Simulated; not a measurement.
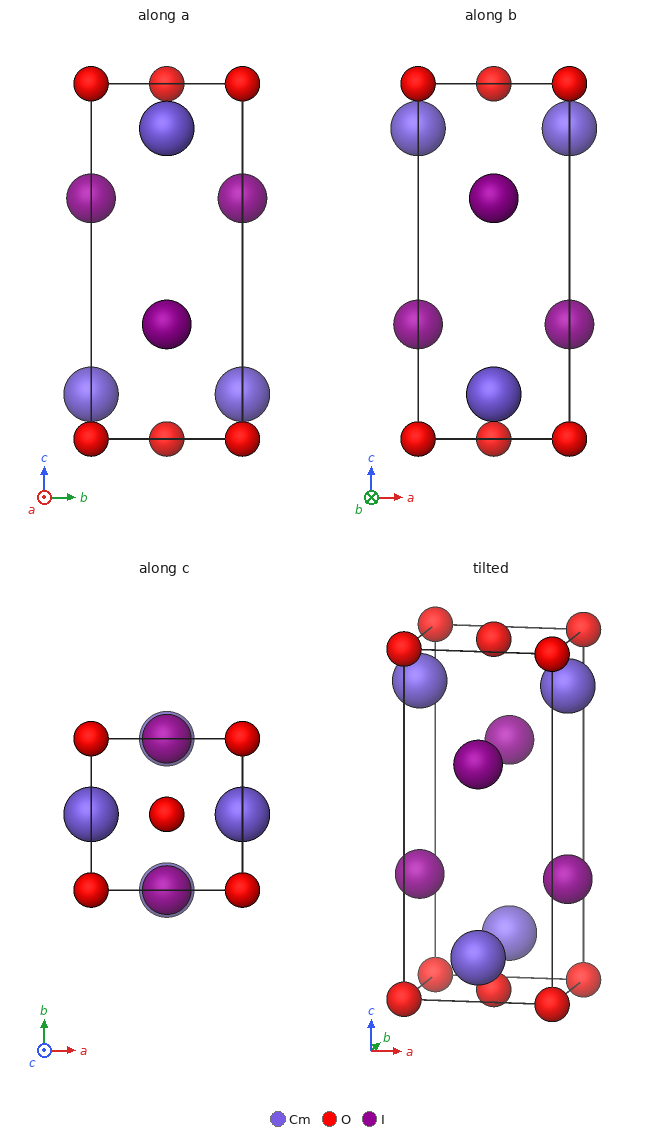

Shown here is a spheres-only view of the crystal, taken along the a axis, along the b axis, along the c axis and slightly off an axis. The frame is the conventional unit cell; atoms at its boundary are shown with their periodic copies.

Lattice parameters: a = 3.972 Å, b = 3.972 Å, c = 9.321 Å, α = 90.00°, β = 90.00°, γ = 90.00°.

Q: Express the structure as a table of Wyckoff sites, with free fractional coordinates to two decimals.

A: Space group P4/nmm:1 (No. 129).
```tsv
atom	site	x	y	z
Cm	2c	0.50	0.00	0.13
O	2a	0.00	0.00	0.00
I	2c	0.50	0.00	0.68
```

Source of the structure: a structure type filled with these elements by a generator (whether the compound takes this form wasn't checked). The geometry comes from a coarse first relaxation with DFT PBEsol, scalar-relativistic, plane waves, PAW.

Cost: the PBEsol fixed-volume relaxation behind this (6 atoms in its input) took 62 s (wall time) on 4 threads (processor not recorded). The program was a development build.
